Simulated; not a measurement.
Molecular dynamics of Ge$_{2}$H$_{5}$F (part 5 of 5)

Continued. System: Ge$_{2}$H$_{5}$F. Method: RKS BLYP-D4/def2-SVP. It belongs to a series of runs on one base structure; here: dynamics from the start.

Geometry of the input (Å):
```
Ge 0.0379  0.0299  0.0582
H  -0.3361  -0.3327  1.5278
H  1.5866  0.1143  -0.1063
Ge -1.1556  1.9965  -0.8099
H  -2.6895  1.7791  -0.7036
H  -0.7658  3.2525  0.0222
H  -0.7771  2.2403  -2.2957
F  -0.4834  -1.3498  -0.9324
```

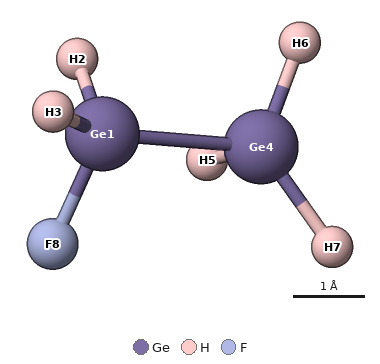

**Figure 1.** The geometry at step 147 of the log (ball-and-stick view, seen at a tilt; atoms are numbered from 1 in the order of the input).

## Trajectory as extended XYZ, continued
```
8
Properties=species:S:1:pos:R:3:forces:R:3 step=127 time_fs=63.5 energy=-115820.89498 temperature=892.0
Ge    0.0983   -0.0494    0.1059    0.9559   2.1083   0.5416
H    -0.6420    0.1051    1.5494    0.4909  -0.6435  -0.6231
H     1.7422   -0.4073    0.1079   -1.3687   0.4617   0.1651
Ge   -1.1903    2.0497   -0.8568   -1.1651  -1.3496   1.6558
H    -2.6906    1.4072   -0.4400    1.1608   0.3770  -0.4649
H    -1.2116    3.3049    0.0411    0.3726   0.1573   0.3558
H    -1.3469    2.6271   -2.2279    0.2009   0.0345  -1.1582
F    -0.5198   -1.2492   -0.9665   -0.6473  -1.1457  -0.4720
8
Properties=species:S:1:pos:R:3:forces:R:3 step=129 time_fs=64.5 energy=-115820.85870 temperature=845.8
Ge    0.0974   -0.0468    0.1038    0.8812   2.1184   0.5746
H    -0.6634    0.1388    1.5282    0.4901  -0.6927  -0.5402
H     1.7232   -0.4417    0.1395   -1.2833   0.5113   0.1313
Ge   -1.1891    2.0479   -0.8560   -0.7894  -1.6057   2.5693
H    -2.6556    1.4194   -0.4492    0.8664   0.1984  -0.3447
H    -1.2182    3.2854    0.0693    0.4015   0.1570   0.2739
H    -1.3682    2.5782   -2.1889    0.1162   0.4903  -2.1552
F    -0.5192   -1.2489   -0.9652   -0.6827  -1.1771  -0.5090
8
Properties=species:S:1:pos:R:3:forces:R:3 step=131 time_fs=65.5 energy=-115820.83807 temperature=820.0
Ge    0.0966   -0.0441    0.1017    0.7422   2.1101   0.5351
H    -0.6802    0.1660    1.5019    0.4486  -0.7214  -0.4003
H     1.6920   -0.4713    0.1725   -1.0948   0.5331   0.0994
Ge   -1.1880    2.0459   -0.8547   -0.2607  -1.6039   3.1448
H    -2.6125    1.4334   -0.4616    0.4030  -0.0491  -0.1743
H    -1.2210    3.2674    0.1001    0.4239   0.1254   0.1462
H    -1.3884    2.5339   -2.1703    0.0471   0.7929  -2.8173
F    -0.5189   -1.2492   -0.9643   -0.7093  -1.1870  -0.5336
8
Properties=species:S:1:pos:R:3:forces:R:3 step=132 time_fs=66.0 energy=-115820.84585 temperature=829.9
Ge    0.0963   -0.0426    0.1007    0.6452   2.1006   0.4861
H    -0.6869    0.1770    1.4872    0.4113  -0.7265  -0.3103
H     1.6723   -0.4841    0.1893   -0.9578   0.5302   0.0861
Ge   -1.1875    2.0448   -0.8540    0.0406  -1.4722   3.1811
H    -2.5892    1.4405   -0.4685    0.1055  -0.1990  -0.0717
H    -1.2209    3.2589    0.1161    0.4319   0.1030   0.0698
H    -1.3983    2.5144   -2.1709    0.0420   0.8472  -2.9001
F    -0.5189   -1.2495   -0.9639   -0.7187  -1.1833  -0.5409
8
Properties=species:S:1:pos:R:3:forces:R:3 step=134 time_fs=67.0 energy=-115820.89291 temperature=889.3
Ge    0.0956   -0.0393    0.0987    0.3869   2.0763   0.3259
H    -0.6976    0.1939    1.4558    0.3013  -0.7158  -0.0927
H     1.6265   -0.5061    0.2236   -0.5873   0.4885   0.0698
Ge   -1.1864    2.0425   -0.8522    0.6648  -0.9745   2.6789
H    -2.5425    1.4527   -0.4827   -0.5937  -0.5373   0.1551
H    -1.2176    3.2425    0.1483    0.4394   0.0562  -0.0949
H    -1.4178    2.4815   -2.1924    0.1173   0.7650  -2.4969
F    -0.5192   -1.2507   -0.9634   -0.7287  -1.1584  -0.5453
8
Properties=species:S:1:pos:R:3:forces:R:3 step=136 time_fs=68.0 energy=-115820.93281 temperature=939.7
Ge    0.0950   -0.0359    0.0968    0.0373   2.0526   0.0840
H    -0.7054    0.2038    1.4236    0.1463  -0.6766   0.1657
H     1.5751   -0.5234    0.2585   -0.0869   0.3897   0.0756
Ge   -1.1852    2.0401   -0.8500    1.2361  -0.3301   1.6452
H    -2.5016    1.4597   -0.4954   -1.3217  -0.8774   0.3738
H    -1.2100    3.2267    0.1797    0.4334   0.0171  -0.2558
H    -1.4360    2.4559   -2.2376    0.2802   0.5347  -1.5523
F    -0.5199   -1.2525   -0.9631   -0.7248  -1.1100  -0.5362
8
Properties=species:S:1:pos:R:3:forces:R:3 step=138 time_fs=69.0 energy=-115820.91802 temperature=921.1
Ge    0.0944   -0.0321    0.0949   -0.3834   2.0328  -0.2218
H    -0.7118    0.2074    1.3930   -0.0398  -0.6138   0.4408
H     1.5230   -0.5370    0.2942    0.5055   0.2363   0.1103
Ge   -1.1839    2.0376   -0.8476    1.6098   0.2149   0.5330
H    -2.4733    1.4584   -0.5045   -1.8578  -1.1207   0.5220
H    -1.1984    3.2110    0.2087    0.4122  -0.0075  -0.3942
H    -1.4516    2.4354   -2.2975    0.4577   0.2976  -0.4761
F    -0.5210   -1.2549   -0.9631   -0.7041  -1.0395  -0.5140
8
Properties=species:S:1:pos:R:3:forces:R:3 step=140 time_fs=70.0 energy=-115820.86206 temperature=850.0
Ge    0.0938   -0.0281    0.0929   -0.8080   2.0023  -0.5450
H    -0.7186    0.2050    1.3665   -0.2278  -0.5388   0.6915
H     1.4757   -0.5484    0.3310    1.0889   0.0568   0.1692
Ge   -1.1823    2.0351   -0.8451    1.6219   0.4818  -0.3234
H    -2.4624    1.4466   -0.5088   -1.9792  -1.1636   0.5460
H    -1.1828    3.1953    0.2338    0.3753  -0.0154  -0.4987
H    -1.4628    2.4178   -2.3621    0.5930   0.1259   0.4392
F    -0.5223   -1.2577   -0.9634   -0.6639  -0.9489  -0.4788
8
Properties=species:S:1:pos:R:3:forces:R:3 step=142 time_fs=71.0 energy=-115820.81032 temperature=783.9
Ge    0.0931   -0.0238    0.0909   -1.1275   1.9205  -0.8079
H    -0.7275    0.1975    1.3467   -0.3767  -0.4664   0.8666
H     1.4387   -0.5592    0.3694    1.5106  -0.0901   0.2265
Ge   -1.1806    2.0327   -0.8427    1.2311   0.4281  -0.8312
H    -2.4702    1.4237   -0.5078   -1.6301  -0.9726   0.4423
H    -1.1636    3.1795    0.2543    0.3250  -0.0051  -0.5641
H    -1.4684    2.4014   -2.4226    0.6704   0.0269   1.0984
F    -0.5241   -1.2611   -0.9639   -0.6028  -0.8412  -0.4306
8
Properties=species:S:1:pos:R:3:forces:R:3 step=144 time_fs=72.0 energy=-115820.78909 temperature=756.5
Ge    0.0922   -0.0192    0.0888   -1.2452   1.7380  -0.9207
H    -0.7400    0.1855    1.3350   -0.4461  -0.4090   0.9210
H     1.4160   -0.5708    0.4099    1.6344  -0.1390   0.2395
Ge   -1.1787    2.0304   -0.8403    0.5851   0.1372  -1.0642
H    -2.4935    1.3916   -0.5027   -0.9721  -0.6152   0.2628
H    -1.1413    3.1636    0.2694    0.2663   0.0251  -0.5894
H    -1.4676    2.3853   -2.4728    0.6992  -0.0172   1.5212
F    -0.5261   -1.2649   -0.9646   -0.5216  -0.7198  -0.3702
8
Properties=species:S:1:pos:R:3:forces:R:3 step=145 time_fs=72.5 energy=-115820.78950 temperature=756.9
Ge    0.0917   -0.0169    0.0877   -1.2200   1.6004  -0.9006
H    -0.7479    0.1780    1.3325   -0.4431  -0.3875   0.8958
H     1.4105   -0.5771    0.4310    1.5695  -0.1154   0.2172
Ge   -1.1777    2.0292   -0.8392    0.2371  -0.0553  -1.1154
H    -2.5090    1.3731   -0.4991   -0.6048  -0.4103   0.1661
H    -1.1291    3.1557    0.2748    0.2356   0.0480  -0.5876
H    -1.4647    2.3773   -2.4926    0.7002  -0.0248   1.6604
F    -0.5272   -1.2669   -0.9650   -0.4745  -0.6551  -0.3359
8
Properties=species:S:1:pos:R:3:forces:R:3 step=147 time_fs=73.5 energy=-115820.80174 temperature=772.3
Ge    0.0905   -0.0120    0.0854   -1.0427   1.2432  -0.7049
H    -0.7666    0.1603    1.3338   -0.3616  -0.3563   0.7472
H     1.4104   -0.5904    0.4748    1.2305   0.0186   0.1086
Ge   -1.1757    2.0269   -0.8371   -0.3967  -0.4610  -1.1499
H    -2.5435    1.3337   -0.4909    0.0817  -0.0114  -0.0092
H    -1.1032    3.1403    0.2814    0.1755   0.1081  -0.5578
H    -1.4539    2.3609   -2.5201    0.6838  -0.0206   1.8274
F    -0.5296   -1.2712   -0.9660   -0.3705  -0.5206  -0.2615
8
Properties=species:S:1:pos:R:3:forces:R:3 step=149 time_fs=74.5 energy=-115820.81502 temperature=789.4
Ge    0.0892   -0.0069    0.0830   -0.7927   0.8198  -0.3502
H    -0.7888    0.1392    1.3421   -0.2004  -0.3320   0.5014
H     1.4221   -0.6035    0.5195    0.7350   0.2213  -0.0667
Ge   -1.1737    2.0245   -0.8351   -0.8757  -0.8351  -1.1409
H    -2.5774    1.2941   -0.4828    0.6208   0.3251  -0.1414
H    -1.0757    3.1260    0.2828    0.1207   0.1830  -0.4996
H    -1.4365    2.3444   -2.5302    0.6510   0.0004   1.8801
F    -0.5322   -1.2758   -0.9671   -0.2587  -0.3825  -0.1826
8
Properties=species:S:1:pos:R:3:forces:R:3 step=151 time_fs=75.5 energy=-115820.82279 temperature=799.6
Ge    0.0879   -0.0018    0.0805   -0.5722   0.3880   0.0737
H    -0.8129    0.1149    1.3552    0.0016  -0.3035   0.2128
H     1.4407   -0.6145    0.5635    0.2296   0.4295  -0.2685
Ge   -1.1719    2.0220   -0.8333   -1.1867  -1.1485  -1.0984
H    -2.6054    1.2576   -0.4760    0.9925   0.5816  -0.2287
H    -1.0469    3.1135    0.2793    0.0743   0.2647  -0.4226
H    -1.4130    2.3279   -2.5224    0.6061   0.0332   1.8352
F    -0.5350   -1.2806   -0.9684   -0.1452  -0.2449  -0.1034
8
Properties=species:S:1:pos:R:3:forces:R:3 step=153 time_fs=76.5 energy=-115820.83168 temperature=811.3
Ge    0.0864    0.0034    0.0781   -0.4306  -0.0116   0.4834
H    -0.8370    0.0877    1.3703    0.2050  -0.2642  -0.0670
H     1.4616   -0.6213    0.6050   -0.1924   0.5996  -0.4599
Ge   -1.1702    2.0193   -0.8317   -1.3533  -1.4002  -0.9854
H    -2.6240    1.2266   -0.4713    1.2213   0.7656  -0.2796
H    -1.0175    3.1035    0.2719    0.0365   0.3424  -0.3379
H    -1.3836    2.3117   -2.4971    0.5485   0.0792   1.6742
F    -0.5378   -1.2855   -0.9696   -0.0351  -0.1108  -0.0278
8
Properties=species:S:1:pos:R:3:forces:R:3 step=155 time_fs=77.5 energy=-115820.85201 temperature=837.5
Ge    0.0849    0.0086    0.0757   -0.3701  -0.3609   0.8261
H    -0.8591    0.0579    1.3849    0.3808  -0.2127  -0.3033
H     1.4807   -0.6225    0.6421   -0.4967   0.7149  -0.6189
Ge   -1.1687    2.0165   -0.8301   -1.3994  -1.5974  -0.7303
H    -2.6309    1.2030   -0.4693    1.3354   0.8890  -0.3028
H    -0.9876    3.0967    0.2612    0.0057   0.4043  -0.2561
H    -1.3490    2.2962   -2.4558    0.4756   0.1453   1.3439
F    -0.5406   -1.2904   -0.9709    0.0687   0.0177   0.0414
8
Properties=species:S:1:pos:R:3:forces:R:3 step=157 time_fs=78.5 energy=-115820.88452 temperature=879.1
Ge    0.0833    0.0138    0.0735   -0.3701  -0.6574   1.0811
H    -0.8776    0.0262    1.3966    0.5140  -0.1517  -0.4803
H     1.4951   -0.6168    0.6733   -0.6871   0.7766  -0.7383
Ge   -1.1674    2.0134   -0.8287   -1.3368  -1.7452  -0.2473
H    -2.6252    1.1878   -0.4702    1.3481   0.9572  -0.3027
H    -0.9578    3.0938    0.2480   -0.0212   0.4393  -0.1866
H    -1.3098    2.2822   -2.4018    0.3887   0.2420   0.7716
F    -0.5434   -1.2953   -0.9722    0.1643   0.1391   0.1024
8
Properties=species:S:1:pos:R:3:forces:R:3 step=159 time_fs=79.5 energy=-115820.91442 temperature=917.1
Ge    0.0817    0.0188    0.0714   -0.4075  -0.9041   1.2474
H    -0.8912   -0.0070    1.4037    0.5999  -0.0847  -0.5955
H     1.5031   -0.6038    0.6975   -0.7814   0.7934  -0.8193
Ge   -1.1663    2.0101   -0.8273   -1.1708  -1.8424   0.5224
H    -2.6066    1.1817   -0.4740    1.2561   0.9671  -0.2794
H    -0.9281    3.0951    0.2330   -0.0482   0.4396  -0.1352
H    -1.2670    2.2706   -2.3406    0.3005   0.3783  -0.0951
F    -0.5461   -1.3002   -0.9734    0.2515   0.2528   0.1548
8
Properties=species:S:1:pos:R:3:forces:R:3 step=160 time_fs=80.0 energy=-115820.92201 temperature=926.8
Ge    0.0809    0.0213    0.0704   -0.4352  -1.0097   1.2984
H    -0.8959   -0.0240    1.4051    0.6248  -0.0501  -0.6307
H     1.5043   -0.5944    0.7067   -0.7972   0.7874  -0.8462
Ge   -1.1658    2.0084   -0.8266   -1.0508  -1.8676   1.0065
H    -2.5927    1.1821   -0.4769    1.1652   0.9466  -0.2583
H    -0.9134    3.0973    0.2250   -0.0630   0.4258  -0.1170
H    -1.2444    2.2660   -2.3098    0.2644   0.4610  -0.6304
F    -0.5474   -1.3026   -0.9740    0.2919   0.3065   0.1776
8
Properties=species:S:1:pos:R:3:forces:R:3 step=162 time_fs=81.0 energy=-115820.91996 temperature=924.6
Ge    0.0792    0.0262    0.0685   -0.5047  -1.1856   1.3364
H    -0.9008   -0.0582    1.4035    0.6386   0.0192  -0.6577
H     1.5009   -0.5700    0.7189   -0.7700   0.7493  -0.8726
Ge   -1.1648    2.0047   -0.8250   -0.7378  -1.8447   2.0439
H    -2.5569    1.1897   -0.4846    0.8740   0.8430  -0.1936
H    -0.8846    3.1048    0.2082   -0.0969   0.3730  -0.0946
H    -1.1974    2.2604   -2.2540    0.2298   0.6384  -1.7790
F    -0.5499   -1.3072   -0.9751    0.3670   0.4074   0.2171
8
Properties=species:S:1:pos:R:3:forces:R:3 step=164 time_fs=82.0 energy=-115820.92057 temperature=926.3
Ge    0.0774    0.0309    0.0668   -0.5967  -1.3121   1.2850
H    -0.8996   -0.0921    1.3956    0.6044   0.0858  -0.6272
H     1.4903   -0.5385    0.7228   -0.6612   0.6767  -0.8598
Ge   -1.1640    2.0008   -0.8232   -0.3070  -1.6554   2.8190
H    -2.5128    1.2053   -0.4940    0.4048   0.6362  -0.0947
H    -0.8566    3.1158    0.1905   -0.1368   0.2940  -0.0878
H    -1.1482    2.2609   -2.2152    0.2572   0.7755  -2.6833
F    -0.5522   -1.3117   -0.9760    0.4353   0.4993   0.2487
8
Properties=species:S:1:pos:R:3:forces:R:3 step=166 time_fs=83.0 energy=-115820.96556 temperature=984.0
Ge    0.0756    0.0355    0.0653   -0.7254  -1.3838   1.1333
H    -0.8926   -0.1253    1.3818    0.5217   0.1452  -0.5369
H     1.4734   -0.5005    0.7185   -0.4576   0.5683  -0.8011
Ge   -1.1633    1.9967   -0.8210    0.3093  -1.2047   2.8674
H    -2.4649    1.2268   -0.5043   -0.2697   0.3099   0.0402
H    -0.8300    3.1296    0.1719   -0.1816   0.1998  -0.0922
H    -1.0965    2.2687   -2.2016    0.3051   0.7834  -2.8839
F    -0.5543   -1.3159   -0.9769    0.4981   0.5820   0.2732
```

## Results in brief

| quantity | value |
| --- | --- |
| outcome | finished |
| mean temperature over the second half | 976 K |
| trajectory | 166 steps, 83 fs |
| ensemble | nve |
| temperature in the input | 2000.0 K |
| time step | 0.5 fs |
| potential energy (last step) | −115820.9659 eV |
| mean-field energy (last step) | −115820.6678 eV |
| largest force (length of the vector) (last step) | 3.126 eV/Å |
| wall time | 2.1 min (CPU time 7.7 min) |
| peak memory | 0.15 GiB |

## Remarks

So short a trajectory is not equilibrated.

Hardware: 4 threads of Arm Neoverse V2. The host was shared with other jobs. The program was a development build.
